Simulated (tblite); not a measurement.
# Geometry relaxation, with input and output: C$_{2}$H$_{7}$GeS$_{2}$ (charge −1)

System: C$_{2}$H$_{7}$GeS$_{2}$, charge −1.
Method: GFN2-xTB geometry optimisation, gas phase (tblite 0.8.0).

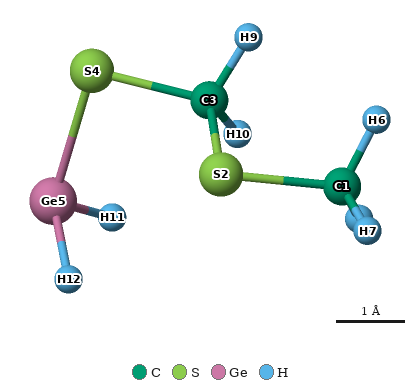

Fig. 1: The input geometry (ball-and-stick view, seen at a tilt; atoms are numbered from 1 in the order of the input). Sticks mark near contacts. Bond lengths as drawn: C–H 1.10 to 1.12 Å, C–S 1.81 to 1.83 Å, Ge–H 1.55 to 1.56 Å and Ge–S 2.21 Å.

### Results in brief

```csv
quantity,value
outcome,converged
total energy,−449.3821 eV
hardware,"1 CPU thread, shared host"
wall time,1.4 s
peak memory,0.18 GiB
```

### Input
```
{"job": {"xc": "GFN2-xTB", "basis": "xTB", "kind": "relax"}, "charge": -1, "multiplicity": 1}
C     -2.083300     0.274300    -0.327900
S     -0.744400     0.586800     0.842800
C      0.253200    -0.862900     0.327100
S      1.787200    -0.933800     1.278800
Ge     2.828000     0.644200     0.126400
H     -2.552000    -0.718000    -0.140300
H     -2.868100     1.061200    -0.200500
H     -1.701900     0.327600    -1.363200
H     -0.330600    -1.788100     0.522300
H      0.461500    -0.808600    -0.758700
H      2.891100     0.232600    -1.375800
H      2.060500     1.984000     0.257500
```

The first line tells a small driver script what to run in tblite; the rest is the geometry in Å.

Launched with:
```bash
OMP_NUM_THREADS=1 python <driver script> task.json out
```

### What the program printed
```
step      E/eV     max force
  0    -447.77538    5.199
  1    -448.27806    4.024
  2    -448.91271    1.012
  3    -448.97543    0.731
  4    -449.00274    0.440
  5    -449.01283    0.336
  6    -449.02582    0.300
  7    -449.03852    0.371
  8    -449.05247    0.422
  9    -449.06433    0.334
 10    -449.07313    0.280
 11    -449.07975    0.233
 12    -449.08573    0.220
 13    -449.08879    0.140
 14    -449.09018    0.087
 15    -449.09127    0.100
 16    -449.09271    0.112
 17    -449.09452    0.120
 18    -449.09651    0.126
 19    -449.09859    0.148
 20    -449.10090    0.149
 21    -449.10346    0.188
 22    -449.10572    0.156
 23    -449.10735    0.105
 24    -449.10872    0.102
 25    -449.11024    0.136
 26    -449.11208    0.176
 27    -449.11401    0.157
 28    -449.11571    0.130
 29    -449.11699    0.089
 30    -449.11792    0.111
 31    -449.11886    0.126
 32    -449.12003    0.126
 33    -449.12114    0.115
 34    -449.12191    0.101
 35    -449.12241    0.085
 36    -449.12286    0.076
 37    -449.12343    0.086
 38    -449.12413    0.098
 39    -449.12483    0.088
 40    -449.12547    0.077
 41    -449.12616    0.085
 42    -449.12703    0.102
 43    -449.12791    0.114
 44    -449.12862    0.087
 45    -449.12918    0.066
 46    -449.12983    0.095
 47    -449.13072    0.117
 48    -449.13175    0.122
 49    -449.13247    0.071
 50    -449.13300    0.076
 51    -449.13349    0.067
 52    -449.13424    0.088
 53    -449.13479    0.076
 54    -449.13523    0.051
 55    -449.13559    0.053
 56    -449.13605    0.077
 57    -449.13667    0.091
 58    -449.13741    0.076
 59    -449.13799    0.054
 60    -449.13834    0.050
 61    -449.13860    0.051
 62    -449.13878    0.099
 63    -449.13920    0.065
 64    -449.13979    0.055
 65    -449.14028    0.066
 66    -449.14081    0.061
 67    -449.14140    0.057
 68    -449.14219    0.059
 69    -449.14311    0.048
 70    -449.14376    0.050
 71    -449.14389    0.114
 72    -449.14454    0.067
 73    -449.14501    0.060
 74    -449.14620    0.050
 75    -449.14644    0.041
 76    -449.14681    0.043
 77    -449.14701    0.034
 78    -449.14724    0.034
 79    -449.14746    0.040
 80    -449.14788    0.057
 81    -449.12794    0.671
 82    -449.14831    0.065
 83    -449.14867    0.056
 84    -449.13787    0.602
 85    -449.14980    0.054
 86    -449.15049    0.041
 87    -449.14090    0.563
 88    -449.15114    0.035
 89    -449.15159    0.028
 90    -449.14047    0.580
 91    -449.15202    0.028
 92    -449.15236    0.027
 93    -449.13584    0.656
 94    -449.15274    0.025
 95    -449.15305    0.027
 96    -449.13950    0.621
 97    -449.15350    0.027
 98    -449.15386    0.033
 99    -449.14108    0.618
100    -449.15432    0.034
101    -449.15470    0.042
102    -449.14236    0.618
103    -449.15519    0.042
104    -449.15558    0.047
105    -449.14353    0.615
106    -449.15611    0.047
107    -449.15653    0.052
108    -449.14553    0.596
109    -449.15712    0.049
110    -449.15756    0.054
111    -449.15103    0.494
112    -449.15827    0.053
113    -449.15874    0.060
114    -449.15656    0.358
115    -449.15959    0.065
116    -449.16003    0.076
117    -449.16013    0.243
118    -449.16113    0.089
119    -449.16157    0.084
120    -449.16325    0.159
121    -449.16430    0.047
122    -449.16528    0.061
123    -449.16578    0.089
124    -449.16624    0.053
125    -449.16658    0.063
126    -449.16712    0.081
127    -449.16841    0.078
128    -449.16892    0.126
129    -449.16977    0.100
130    -449.17054    0.089
131    -449.17187    0.060
132    -449.17226    0.066
133    -449.17326    0.077
134    -449.17408    0.100
135    -449.17507    0.100
136    -449.17641    0.097
137    -449.17810    0.093
138    -449.18014    0.145
139    -449.17989    0.348
140    -449.18626    0.161
141    -449.19151    0.190
142    -449.20492    0.448
143    -449.21788    0.295
144    -449.23075    0.415
145    -449.24517    0.249
146    -449.25535    0.324
147    -449.26647    0.404
148    -449.27652    0.377
149    -449.28936    0.349
150    -449.29204    0.434
151    -449.30317    0.278
152    -449.30827    0.202
153    -449.31864    0.274
154    -449.32449    0.303
155    -449.32990    0.215
156    -449.33313    0.202
157    -449.33663    0.166
158    -449.33834    0.130
159    -449.34048    0.103
160    -449.34271    0.100
161    -449.34477    0.148
162    -449.34653    0.151
163    -449.34797    0.100
164    -449.34959    0.100
165    -449.35135    0.114
166    -449.35293    0.113
167    -449.35420    0.107
168    -449.35555    0.103
169    -449.35745    0.136
170    -449.35993    0.142
171    -449.36223    0.127
172    -449.36399    0.126
173    -449.36560    0.126
174    -449.36746    0.164
175    -449.36933    0.159
176    -449.37078    0.081
177    -449.37142    0.051
178    -449.37173    0.039
179    -449.37200    0.042
180    -449.37224    0.042
181    -449.37244    0.046
182    -449.37264    0.042
183    -449.37282    0.039
184    -449.37298    0.036
185    -449.37313    0.035
186    -449.37330    0.042
187    -449.37349    0.044
188    -449.37367    0.043
189    -449.37382    0.030
190    -449.37395    0.026
191    -449.37405    0.029
192    -449.37417    0.038
193    -449.37429    0.034
194    -449.37442    0.031
195    -449.37456    0.031
196    -449.37470    0.031
197    -449.37481    0.032
198    -449.37488    0.023
199    -449.37494    0.027
200    -449.37499    0.023
201    -449.37503    0.020
202    -449.37506    0.015
203    -449.37508    0.014
204    -449.37509    0.012
205    -449.37511    0.014
206    -449.37511    0.008
207    -449.37512    0.009
208    -449.37513    0.010
209    -449.37514    0.015
210    -449.37515    0.014
211    -449.37516    0.009
212    -449.37517    0.007
213    -449.37517    0.008
214    -449.37518    0.011
215    -449.37519    0.010
216    -449.37520    0.010
217    -449.37521    0.010
218    -449.37524    0.017
219    -449.37527    0.023
220    -449.37530    0.019
221    -449.37533    0.019
222    -449.37535    0.015
223    -449.37537    0.019
224    -449.37539    0.018
225    -449.37541    0.010
226    -449.37541    0.006
227    -449.37542    0.010
228    -449.37543    0.014
229    -449.37545    0.018
230    -449.37548    0.020
231    -449.37552    0.023
232    -449.37557    0.030
233    -449.37566    0.040
234    -449.37584    0.060
235    -449.37619    0.084
236    -449.37670    0.088
237    -449.37726    0.094
238    -449.37797    0.080
239    -449.37835    0.078
240    -449.37879    0.128
241    -449.37881    0.115
242    -449.37973    0.120
243    -449.38018    0.071
244    -449.38067    0.059
245    -449.38095    0.043
246    -449.38118    0.044
247    -449.38145    0.040
248    -449.38164    0.035
249    -449.38183    0.031
250    -449.38188    0.023
251    -449.38197    0.018
252    -449.38202    0.017
253    -449.38206    0.012
254    -449.38207    0.011
255    -449.38208    0.009
256    -449.38210    0.011
257    -449.38210    0.010
258    -449.38211    0.006
259    -449.38212    0.008
260    -449.38212    0.012
261    -449.38213    0.012
262    -449.38213    0.008
263    -449.38214    0.004
264    -449.38214    0.003
265    -449.38214    0.002
```

### Trajectory as extended XYZ (Å, eV, eV/Å), 12 frames, from step=0 to step=265
```
12
Properties=species:S:1:pos:R:3:forces:R:3 step=0 energy=-447.77538
C    -2.0833    0.2743   -0.3279   -1.0740   0.2140  -0.3380
S    -0.7444    0.5868    0.8428    0.0030  -0.4140  -0.3170
C     0.2532   -0.8629    0.3271    0.0050  -0.5770   0.1950
S     1.7872   -0.9338    1.2788   -1.6240  -0.7640  -0.2390
Ge    2.8280    0.6442    0.1264    4.8400   0.9600   1.6380
H    -2.5520   -0.7180   -0.1403    0.3830   0.6000  -0.1200
H    -2.8681    1.0612   -0.2005    0.6720  -0.5910  -0.0460
H    -1.7019    0.3276   -1.3632   -0.1460  -0.0900   0.4760
H    -0.3306   -1.7881    0.5223    0.0530   0.4460  -0.0450
H     0.4615   -0.8086   -0.7587   -0.0780   0.1840   0.5430
H     2.8911    0.2326   -1.3758   -1.4630  -0.1850  -1.0810
H     2.0605    1.9840    0.2575   -1.5720   0.2190  -0.6640
12
Properties=species:S:1:pos:R:3:forces:R:3 step=24 energy=-449.10872
C    -2.1368    0.2689   -0.3566    0.0040  -0.0070   0.0080
S    -0.8314    0.5436    0.8841   -0.0490  -0.0370  -0.0340
C     0.3076   -0.7940    0.3451    0.0720  -0.0460   0.0290
S     1.8102   -0.9141    1.2942   -0.0350  -0.0220   0.0020
Ge    3.1858    0.6777    0.1922    0.0130  -0.0620  -0.0510
H    -2.5907   -0.7077   -0.2009    0.0180  -0.0240  -0.0160
H    -2.8824    1.0456   -0.2220    0.0090   0.0230   0.0270
H    -1.7140    0.3337   -1.3568    0.0370  -0.0070   0.0240
H    -0.2331   -1.7361    0.4653   -0.0670   0.0410  -0.0410
H     0.5452   -0.6069   -0.7030    0.0270   0.0450   0.0710
H     2.6082    0.1359   -1.3448    0.0000   0.0220   0.0460
H     1.9326    1.7527    0.1917   -0.0280   0.0740  -0.0650
12
Properties=species:S:1:pos:R:3:forces:R:3 step=48 energy=-449.13175
C    -2.1282    0.2475   -0.3336   -0.0700  -0.0040  -0.0680
S    -0.9737    0.4168    1.0518    0.0680  -0.0290   0.0970
C     0.2981   -0.7358    0.3851   -0.0220   0.0350   0.0210
S     1.7774   -0.8651    1.3593    0.0070  -0.0020   0.0040
Ge    3.1843    0.6257    0.1372   -0.0150  -0.0340   0.0140
H    -2.5762   -0.7439   -0.3231   -0.0010  -0.0390  -0.0130
H    -2.8998    1.0011   -0.2231   -0.0190   0.0420   0.0140
H    -1.5808    0.4011   -1.2596   -0.0210   0.0300  -0.0550
H    -0.1864   -1.7130    0.3208    0.0220  -0.0130   0.0390
H     0.5507   -0.3597   -0.6041    0.0440  -0.0010  -0.0080
H     2.5829   -0.0309   -1.3329    0.0220   0.0150  -0.0260
H     1.9529    1.7554    0.0105   -0.0150   0.0010  -0.0190
12
Properties=species:S:1:pos:R:3:forces:R:3 step=72 energy=-449.14454
C    -2.1645    0.2714   -0.3331   -0.0090  -0.0180   0.0100
S    -1.1305    0.1765    1.1608   -0.0080   0.0140  -0.0060
C     0.3003   -0.7217    0.4342   -0.0280   0.0240   0.0270
S     1.7522   -0.7013    1.4644    0.0530  -0.0340   0.0230
Ge    3.1991    0.6145    0.1017   -0.0090   0.0080  -0.0110
H    -2.5431   -0.7158   -0.5918    0.0570  -0.0210  -0.0130
H    -2.9960    0.9288   -0.1020    0.0030   0.0440  -0.0220
H    -1.5699    0.6767   -1.1487   -0.0350   0.0090   0.0180
H    -0.0281   -1.7529    0.2866    0.0210   0.0110  -0.0370
H     0.5314   -0.2313   -0.5084   -0.0310  -0.0310   0.0040
H     2.7034   -0.2362   -1.3089   -0.0040  -0.0180   0.0090
H     1.9469    1.6906   -0.2664   -0.0110   0.0130  -0.0020
12
Properties=species:S:1:pos:R:3:forces:R:3 step=96 energy=-449.13950
C    -2.1446    0.3076   -0.3145    0.0100  -0.0080  -0.2160
S    -1.3283   -0.1794    1.2462    0.1070   0.0050  -0.3320
C     0.2973   -0.6498    0.5044   -0.0410  -0.0740   0.0050
S     1.7031   -0.4422    1.5886   -0.0610   0.0050  -0.0600
Ge    3.1609    0.5574   -0.0032   -0.0400  -0.0180  -0.0320
H    -2.2549   -0.5793   -0.9669    0.0560   0.4830   0.3250
H    -3.1268    0.7003   -0.0331    0.2570  -0.0900  -0.1830
H    -1.5415    1.0840   -0.8222   -0.3430  -0.4200   0.3030
H     0.2139   -1.6972    0.1920    0.0120   0.1520   0.0790
H     0.4304    0.0041   -0.3561   -0.0140  -0.0640   0.0790
H     2.7255   -0.6061   -1.1897    0.0060   0.0070   0.0180
H     1.8660    1.5000   -0.6570    0.0500   0.0210   0.0150
12
Properties=species:S:1:pos:R:3:forces:R:3 step=120 energy=-449.16325
C    -2.1416    0.3395   -0.3088    0.0040   0.0130  -0.0720
S    -1.3595   -0.2613    1.2212    0.0020  -0.0190  -0.0550
C     0.2935   -0.6684    0.5191    0.0080  -0.0110   0.0160
S     1.6724   -0.3278    1.6040   -0.0050   0.0120  -0.0250
Ge    3.1481    0.5537   -0.0396    0.0070  -0.0040   0.0070
H    -2.1009   -0.4449   -1.0680   -0.0160   0.1210   0.1020
H    -3.1766    0.5783   -0.0695    0.1090  -0.0070  -0.0380
H    -1.6134    1.2301   -0.6545   -0.0840  -0.1190   0.0380
H     0.2742   -1.7305    0.2672    0.0130   0.0380   0.0070
H     0.4036   -0.0556   -0.3714   -0.0180  -0.0210   0.0100
H     2.7250   -0.6818   -1.1502   -0.0230   0.0060   0.0100
H     1.8762    1.4681   -0.7611    0.0030  -0.0080   0.0010
12
Properties=species:S:1:pos:R:3:forces:R:3 step=144 energy=-449.23075
C    -2.1221    0.4526   -0.2301    0.1290  -0.0640   0.1210
S    -1.4826   -0.8580    0.8842   -0.1260   0.2600  -0.1760
C     0.2988   -0.7577    0.4838    0.0120   0.1450   0.0630
S     1.2494    0.3839    1.5096   -0.1590  -0.2270  -0.2770
Ge    3.0165    0.5931   -0.0552    0.1800   0.2370  -0.1370
H    -1.9212    0.1152   -1.2465   -0.0620   0.1610   0.0150
H    -3.1990    0.5334   -0.0594    0.2960   0.0010  -0.0090
H    -1.6185    1.4078   -0.0332   -0.1310  -0.3920   0.0360
H     0.6836   -1.7661    0.6186   -0.0030  -0.0280   0.0520
H     0.3832   -0.4689   -0.5634   -0.0480   0.0320   0.1050
H     2.7365   -0.8953   -0.8539   -0.0660  -0.0810   0.1290
H     1.9766    1.2592   -1.2661   -0.0210  -0.0440   0.0780
12
Properties=species:S:1:pos:R:3:forces:R:3 step=168 energy=-449.35555
C    -2.0734    0.4732   -0.1540    0.0060  -0.0420  -0.0400
S    -1.5309   -1.0932    0.5811   -0.0680   0.0480  -0.0090
C     0.2645   -0.8403    0.3696   -0.0140   0.0030  -0.0220
S     0.8903    0.6308    1.1741   -0.0030   0.0420   0.0930
Ge    2.8636    0.8795   -0.0995    0.0100  -0.0370  -0.0960
H    -2.0773    0.3739   -1.2377    0.0080   0.0500   0.0070
H    -3.0672    0.7073    0.2110   -0.0370  -0.0400   0.0140
H    -1.3627    1.2322    0.1680    0.0250  -0.0060   0.0030
H     0.7295   -1.7296    0.7888    0.0310  -0.0010   0.0120
H     0.4642   -0.7736   -0.6976   -0.0100  -0.0110  -0.0350
H     2.9057   -0.7932   -0.3442    0.0900  -0.0030   0.0260
H     1.9950    0.9326   -1.5711   -0.0390  -0.0030   0.0470
12
Properties=species:S:1:pos:R:3:forces:R:3 step=192 energy=-449.37417
C    -2.0735    0.4990   -0.1508   -0.0030   0.0070   0.0020
S    -1.5323   -1.0851    0.5406    0.0190   0.0000   0.0060
C     0.2688   -0.8322    0.3608   -0.0140   0.0260   0.0240
S     0.8970    0.6337    1.1784   -0.0050  -0.0010  -0.0030
Ge    2.8103    0.9222   -0.1865   -0.0110  -0.0010  -0.0150
H    -2.0041    0.4682   -1.2361    0.0070  -0.0010   0.0000
H    -3.0992    0.6692    0.1619    0.0120   0.0100  -0.0090
H    -1.4105    1.2622    0.2556   -0.0130  -0.0180   0.0060
H     0.7313   -1.7179    0.7904   -0.0070  -0.0280  -0.0150
H     0.4839   -0.7651   -0.7045    0.0000  -0.0070   0.0040
H     3.0666   -0.7514   -0.2336    0.0060   0.0010   0.0090
H     1.8630    0.6965   -1.5879    0.0100   0.0120  -0.0090
12
Properties=species:S:1:pos:R:3:forces:R:3 step=216 energy=-449.37520
C    -2.0658    0.5036   -0.1472   -0.0040   0.0070  -0.0060
S    -1.5385   -1.0787    0.5580   -0.0020   0.0020  -0.0020
C     0.2615   -0.8354    0.3696    0.0060   0.0000   0.0000
S     0.9009    0.6300    1.1788    0.0020  -0.0020   0.0000
Ge    2.8007    0.9273   -0.2050    0.0030   0.0020  -0.0010
H    -1.9296    0.4843   -1.2265    0.0020  -0.0040  -0.0010
H    -3.1110    0.6547    0.1033    0.0060   0.0040   0.0020
H    -1.4405    1.2730    0.3031   -0.0050  -0.0060   0.0020
H     0.7212   -1.7261    0.7932    0.0010  -0.0030   0.0040
H     0.4703   -0.7712   -0.6972    0.0000  -0.0020  -0.0010
H     3.0762   -0.7431   -0.2364   -0.0010  -0.0010   0.0020
H     1.8559    0.6808   -1.6052   -0.0070   0.0040  -0.0010
12
Properties=species:S:1:pos:R:3:forces:R:3 step=240 energy=-449.37879
C    -1.9178    0.5353   -0.2281    0.0250  -0.0380   0.0230
S    -1.5767   -1.0651    0.5549    0.0830   0.0730  -0.0650
C     0.2548   -0.9620    0.5039   -0.0790   0.0100   0.0250
S     0.9331    0.4742    1.3322    0.0310  -0.0150  -0.0270
Ge    2.5997    1.0475   -0.2670    0.0070  -0.0010   0.0240
H    -1.7007    0.4761   -1.2932   -0.0220  -0.0220   0.0300
H    -2.9607    0.7851   -0.0571    0.0240  -0.0220  -0.0140
H    -1.2614    1.2612    0.2497   -0.0030   0.0030   0.0090
H     0.6101   -1.8725    0.9835   -0.0220   0.0040   0.0090
H     0.5467   -0.9396   -0.5434   -0.0210   0.0000  -0.0120
H     2.9867   -0.5942   -0.4969   -0.0140   0.0210   0.0000
H     1.4874    0.8535   -1.5501   -0.0090  -0.0120  -0.0020
12
Properties=species:S:1:pos:R:3:forces:R:3 step=265 energy=-449.38214
C    -1.8191    0.5565   -0.2682    0.0010   0.0000   0.0000
S    -1.5849   -1.0406    0.5484   -0.0010   0.0020   0.0000
C     0.2445   -1.0324    0.5765    0.0010   0.0020   0.0010
S     0.9755    0.3826    1.3960   -0.0010  -0.0010  -0.0010
Ge    2.4735    1.1165   -0.3025   -0.0010   0.0000   0.0010
H    -1.5122    0.4787   -1.3086    0.0000   0.0000  -0.0010
H    -2.8679    0.8260   -0.1933    0.0010  -0.0010   0.0000
H    -1.1928    1.2771    0.2554    0.0000   0.0000   0.0010
H     0.5238   -1.9463    1.0990    0.0000  -0.0010  -0.0010
H     0.5796   -1.0585   -0.4577    0.0010  -0.0010   0.0000
H     2.9057   -0.4887   -0.6481    0.0000  -0.0010   0.0010
H     1.2755    0.9284   -1.5085   -0.0010   0.0000  -0.0010
```

Hardware used: one thread of Intel Xeon Platinum 8488C. The machine was shared with other jobs.
